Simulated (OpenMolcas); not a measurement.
# [SiH3]+ (SMILES [SiH3+]), step by step

Aim: the energy (UHF/3-21G), then a single-point energy (CASSCF(2,2)/3-21G), then a single-point energy (CASPT2(2,2)/3-21G), then a single-point energy (SC-NEVPT2(2,2)/3-21G), then a single-point energy (MRCI(2,2)/3-21G) of [SiH3]+. 

The calculation is run with OpenMolcas 26.06.

## Step 1: The molecule

[SiH3]+: 4 atoms, total charge +1, spin state singlet. SMILES: `[SiH3+]`. The Si1–H4 distance was set to 3.680 Å, away from the relaxed value. At this shape a bond of the SMILES string is far longer than usual.

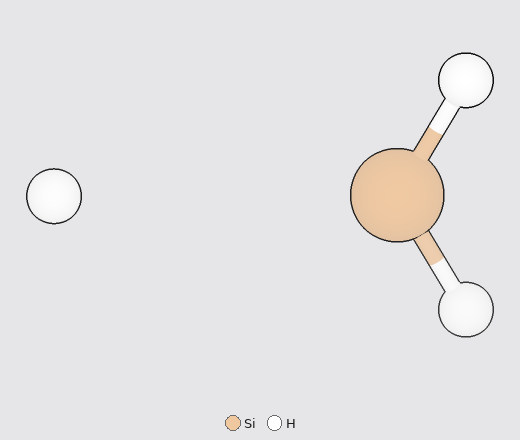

Viewed from a chosen angle; silicon light orange, hydrogen white.

## Step 2: The energy at UHF/3-21G (run 1)

The input, step1.input:

```
* H3Si Hartree-Fock
>>> EXPORT MOLCAS_PRINT=2
&GATEWAY
BasLib
$CurrDir
BasisSet
Si.3-21G....
Si1 0.852741 -1.187538 1.654633 angstrom
End of Basis
BasisSet
H.3-21G....
H2 1.539641 -0.512138 2.767633 angstrom
H3 0.734341 -2.654738 1.644733 angstrom
H4 -0.568500 0.791700 -1.103100 angstrom
End of Basis
&SEWARD
&SCF
UHF
Charge
1
Scramble
0.25
PrOrbitals
1 1
```

The basis set 3-21G is read from a file made from the Basis Set Exchange's data (not shown).

On the command line:

```bash
$ export MOLCAS_MEM=1860
$ pymolcas step1.input > step1.log
```

What it wrote:

```text
--- Start Module: gateway ---
[...]
--- Stop Module: gateway /rc=_RC_ALL_IS_WELL_ ---
--- Start Module: seward ---
[...]
      Basis functions           19
--- Stop Module: seward /rc=_RC_ALL_IS_WELL_ ---
--- Start Module: scf ---
[...]
       Convergence after  20 Iterations
[...]
::    Total SCF energy                               -288.6893909413
[...]
      Total spin, S                                     0.6128286898
[...]
      Total electronic charge=   16.000000
      Total            charge=    1.000000
[...]
      Dipole Moment (debye):
      Origin of the operator (angstrom)=    0.8250   -1.1489    1.6008
                   X=  1.6456E-01               Y= -2.2914E-01               Z=  3.1927E-01           Total=  4.2606E-01
      Center of Charge (angstrom)
[...]
--- Stop Module: scf /rc=_RC_ALL_IS_WELL_ ---
[...]
```

It took 1.9 s on 1 thread of Arm Neoverse V1, shared host; peak memory 0.37 GiB.

## Step 3: A single-point energy at CASSCF(2,2)/3-21G (run 2)

The input, step2.inp:

```
>>> EXPORT MOLCAS_PRINT=2
&GATEWAY
BasLib
$CurrDir
BasisSet
Si.3-21G....
Si1 0.852741 -1.187538 1.654633 angstrom
End of Basis
BasisSet
H.3-21G....
H2 1.539641 -0.512138 2.767633 angstrom
H3 0.734341 -2.654738 1.644733 angstrom
H4 -0.568500 0.791700 -1.103100 angstrom
End of Basis
&SEWARD
&RASSCF
FileOrb
$CurrDir/step1.UnaOrb
Spin
1
Nactel
2 0 0
Inactive
7
Ras2
2
OrbListing
Nothing
OrbAppear
Compact
```

The basis set 3-21G is read from a file made from the Basis Set Exchange's data (not shown).

On the command line:

```bash
$ export MOLCAS_MEM=1860
$ pymolcas step2.inp > step2.log
```

What it wrote:

```text
--- Start Module: gateway ---
[...]
--- Stop Module: gateway /rc=_RC_ALL_IS_WELL_ ---
--- Start Module: seward ---
[...]
      Basis functions           19
--- Stop Module: seward /rc=_RC_ALL_IS_WELL_ ---
--- Start Module: rasscf ---
[...]
      Number of active orbitals                  2
[...]
      Spin quantum number                      0.0
[...]
      Active orbitals                            2
[...]
      Number of CSFs                             3
[...]
      Number of root(s) required                 1
[...]
      Convergence after  7 iterations
[...]
      printout of CI-coefficients larger than  0.05 for root  1
      energy=    -288.690549
      conf/sym  11     Coeff  Weight
             1  20  -0.78332 0.61359
             3  02   0.62162 0.38641
      Natural orbitals and occupation numbers for root  1
      sym 1:   1.227189   0.772811
      ************************************************************************************************************************
      *                                                    Final results                                                     *
[...]
::    RASSCF root number  1 Total energy:   -288.69054920
[...]
      Total electronic charge=   16.000000
      Total            charge=    1.000000
[...]
      Dipole Moment (debye):
      Origin of the operator (angstrom)=    0.8250   -1.1489    1.6008
                   X=  1.3629E-01               Y= -1.8959E-01               Z=  2.6406E-01           Total=  3.5249E-01
      Center of Charge (angstrom)
[...]
--- Stop Module: rasscf /rc=_RC_ALL_IS_WELL_ ---
[...]
```

It took 1.6 s on 1 thread of Arm Neoverse V1, shared host; peak memory 0.37 GiB.

## Step 4: The energy at CASPT2(2,2)/3-21G (run 3)

The input, step3.inp:

```
&GATEWAY
BasLib = $CurrDir
BasisSet
Si.3-21G....
Si1 0.852741 -1.187538 1.654633 angstrom
End of Basis
BasisSet
H.3-21G....
H2 1.539641 -0.512138 2.767633 angstrom
H3 0.734341 -2.654738 1.644733 angstrom
H4 -0.568500 0.791700 -1.103100 angstrom
End of Basis
&SEWARD
&RASSCF
FileOrb = $CurrDir/step2.RasOrb
Spin = 1
Nactel = 2 0 0
Inactive = 7
Ras2 = 2
OrbListing = Nothing
OrbAppear = Compact
&CASPT2
Imaginary = 0.1
Frozen = 5
```

The basis set 3-21G is read from a file made from the Basis Set Exchange's data (not shown).

On the command line:

```bash
$ export MOLCAS_MEM=1860
$ pymolcas step3.inp > step3.log
```

What it wrote:

```text
--- Start Module: gateway ---
[...]
--- Stop Module: gateway /rc=_RC_ALL_IS_WELL_ ---
[...]
      Basis functions           19
[...]
--- Start Module: rasscf ---
[...]
      Number of active orbitals                  2
[...]
      Spin quantum number                      0.0
[...]
      Active orbitals                            2
[...]
      Number of CSFs                             3
[...]
      Number of root(s) required                 1
[...]
      Convergence after  4 iterations
[...]
      printout of CI-coefficients larger than  0.05 for root  1
      energy=    -288.690549
      conf/sym  11     Coeff  Weight
             1  20  -0.78333 0.61360
             3  02   0.62161 0.38640
      Natural orbitals and occupation numbers for root  1
      sym 1:   1.227198   0.772802
      ************************************************************************************************************************
      *                                                    Final results                                                     *
[...]
::    RASSCF root number  1 Total energy:   -288.69054921
[...]
      Total electronic charge=   16.000000
      Total            charge=    1.000000
[...]
      Dipole Moment (debye):
      Origin of the operator (angstrom)=    0.8250   -1.1489    1.6008
                   X=  1.3623E-01               Y= -1.8958E-01               Z=  2.6409E-01           Total=  3.5248E-01
      Center of Charge (angstrom)
[...]
--- Stop Module: rasscf /rc=_RC_ALL_IS_WELL_ ---
--- Start Module: caspt2 ---
[...]
 ###    WARNING: User changed nr of frozen orbitals.                         ###
 ###############################################################################
[...]
      E2 (Variational):          -0.0351056470
      Total energy:            -288.7256548526
[...]
      Reference weight:           0.98225
[...]
::    CASPT2 Root  1     Total energy:   -288.72565485
[...]
--- Stop Module: caspt2 /rc=_RC_ALL_IS_WELL_ ---
[...]
```

Run time: 1.8 s. Hardware: 1 thread of Arm Neoverse V1, shared host; peak memory 0.37 GiB.

## Step 5: A single-point energy at SC-NEVPT2(2,2)/3-21G (run 4)

The input, step4.inp:

```
&GATEWAY
 BasLib=$CurrDir
 BasisSet
 Si.3-21G....
 Si1 0.852741 -1.187538 1.654633 angstrom
 End of Basis
 BasisSet
 H.3-21G....
 H2 1.539641 -0.512138 2.767633 angstrom
 H3 0.734341 -2.654738 1.644733 angstrom
 H4 -0.568500 0.791700 -1.103100 angstrom
 End of Basis

&SEWARD

&RASSCF
 FileOrb=$CurrDir/step2.RasOrb
 Spin=1
 Nactel=2 0 0
 Inactive=7
 Ras2=2
 OrbListing=Nothing
 OrbAppear=Compact

&CASPT2
 SC-NEVPT2
 Frozen=5
```

The basis set 3-21G is read from a file made from the Basis Set Exchange's data (not shown).

On the command line:

```bash
$ export MOLCAS_MEM=1860
$ pymolcas step4.inp > step4.log
```

What it wrote:

```text
--- Start Module: gateway ---
[...]
--- Stop Module: gateway /rc=_RC_ALL_IS_WELL_ ---
[...]
      Basis functions           19
[...]
--- Start Module: rasscf ---
[...]
      Number of active orbitals                  2
[...]
      Spin quantum number                      0.0
[...]
      Active orbitals                            2
[...]
      Number of CSFs                             3
[...]
      Number of root(s) required                 1
[...]
      Convergence after  4 iterations
[...]
      printout of CI-coefficients larger than  0.05 for root  1
      energy=    -288.690549
      conf/sym  11     Coeff  Weight
             1  20  -0.78333 0.61360
             3  02   0.62161 0.38640
      Natural orbitals and occupation numbers for root  1
      sym 1:   1.227198   0.772802
      ************************************************************************************************************************
      *                                                    Final results                                                     *
[...]
::    RASSCF root number  1 Total energy:   -288.69054921
[...]
      Total electronic charge=   16.000000
      Total            charge=    1.000000
[...]
      Dipole Moment (debye):
      Origin of the operator (angstrom)=    0.8250   -1.1489    1.6008
                   X=  1.3623E-01               Y= -1.8958E-01               Z=  2.6409E-01           Total=  3.5248E-01
      Center of Charge (angstrom)
[...]
--- Stop Module: rasscf /rc=_RC_ALL_IS_WELL_ ---
--- Start Module: caspt2 ---
[...]
 ###    WARNING: User changed nr of frozen orbitals.                         ###
 ###############################################################################
[...]
      E2 (Variational):          -0.0345961291
[...]
      E2 (Variational):          -0.0345920917
      Total energy:            -288.7251412974
[...]
      Reference weight:           0.98278
[...]
::    SC-NEVPT2 Root  1     Total energy:   -288.72514130
[...]
--- Stop Module: caspt2 /rc=_RC_ALL_IS_WELL_ ---
[...]
```

Wall time 1.7 s (1 thread of Arm Neoverse V1, shared host); peak memory 0.37 GiB.

## Step 6: The energy at MRCI(2,2)/3-21G (run 5)

The input, step5.inp:

```
* H3Si MRCI
>>> EXPORT MOLCAS_PRINT=2

&gateway
 baslib
 $CurrDir
 basisset
 Si.3-21G....
 Si1 0.852741 -1.187538 1.654633 angstrom
 End of Basis
 basisset
 H.3-21G....
 H2 1.539641 -0.512138 2.767633 angstrom
 H3 0.734341 -2.654738 1.644733 angstrom
 H4 -0.568500 0.791700 -1.103100 angstrom
 End of Basis

&seward

&rasscf
 fileorb
 $CurrDir/step2.RasOrb
 spin
 1
 nactel
 2 0 0
 inactive
 7
 ras2
 2
 orblisting
 Nothing
 orbappear
 Compact

&motra
 lumorb
 frozen
 5

&guga
 electrons
 6
 spin
 1
 inactive
 2
 active
 2
 ciall
 1

&mrci
 sdci
```

The basis set 3-21G is read from a file made from the Basis Set Exchange's data (not shown).

On the command line:

```bash
$ export MOLCAS_MEM=1860
$ pymolcas step5.inp > step5.log
```

What it wrote:

```text
--- Start Module: gateway ---
[...]
--- Stop Module: gateway /rc=_RC_ALL_IS_WELL_ ---
[...]
      Basis functions           19
[...]
      Number of active orbitals                  2
[...]
      Spin quantum number                      0.0
[...]
      Active orbitals                            2
[...]
      Number of CSFs                             3
[...]
      Number of root(s) required                 1
[...]
      Convergence after  4 iterations
[...]
      printout of CI-coefficients larger than  0.05 for root  1
      energy=    -288.690549
      conf/sym  11     Coeff  Weight
             1  20  -0.78333 0.61360
             3  02   0.62161 0.38640
      Natural orbitals and occupation numbers for root  1
      sym 1:   1.227198   0.772802
      ************************************************************************************************************************
      *                                                    Final results                                                     *
[...]
::    RASSCF root number  1 Total energy:   -288.69054921
[...]
      Dipole Moment (debye):
      Origin of the operator (angstrom)=    0.8250   -1.1489    1.6008
                   X=  1.3623E-01               Y= -1.8958E-01               Z=  2.6409E-01           Total=  3.5248E-01
      Center of Charge (angstrom)
[...]
      *** WARNING: Default frozen orbitals is overwritten by user input.
      *** Default values:   2
[...]
--- Start Module: guga ---
[...]
--- Stop Module: guga /rc=_RC_ALL_IS_WELL_ ---
--- Start Module: mrci ---
[...]
       (But an ACPF correction will be computed)
       USE THE DEFAULT ACPF G-VALUE GFAC=  0.33333333333333331
[...]
                      CI ENERGY:  -288.73984563
[...]
                ACPF CORRECTION:    -0.00128530
[...]
      Total electronic charge=   16.000000
      Total            charge=    1.000000
[...]
     ACPF CORRECTION:     -0.00128530
[...]
  CI State   1     Total energy:   -288.73984563     QDav:     -0.00195341     QACPF:     -0.00128530
[...]
--- Stop Module: mrci /rc=_RC_ALL_IS_WELL_ ---
[...]
```

Wall time 1.8 s (1 thread of Arm Neoverse V1, shared host); peak memory 0.37 GiB.

## Step 7: Summary of results

| quantity | value |
| --- | --- |
| run 1, UHF/3-21G: total energy | -288.68939 Eh |
| run 1, UHF/3-21G: HOMO energy | -17.31 eV |
| run 1, UHF/3-21G: LUMO energy | -7.32 eV |
| run 1, UHF/3-21G: HOMO–LUMO gap | 9.99 eV |
| run 1, UHF/3-21G: ⟨S²⟩ | 0.988 |
| run 2, CASSCF(2,2)/3-21G: total energy | -288.69055 Eh |
| run 3, CASPT2(2,2)/3-21G: total energy | -288.72565 Eh |
| run 4, SC-NEVPT2(2,2)/3-21G: total energy | -288.72514 Eh |
| run 5, MRCI(2,2)/3-21G: total energy | -288.73985 Eh |

**Reading.** ⟨S²⟩ (run 1, UHF/3-21G) is 0.99 where a pure singlet has 0.00: the reference is spin-contaminated. Mulliken charges (run 2, CASSCF(2,2)/3-21G) run from -0.04 on H2 to +1.07 on Si1. Mulliken charges (run 3, CASPT2(2,2)/3-21G) of the CASSCF density run from -0.04 on H2 to +1.07 on Si1; they depend strongly on the basis.
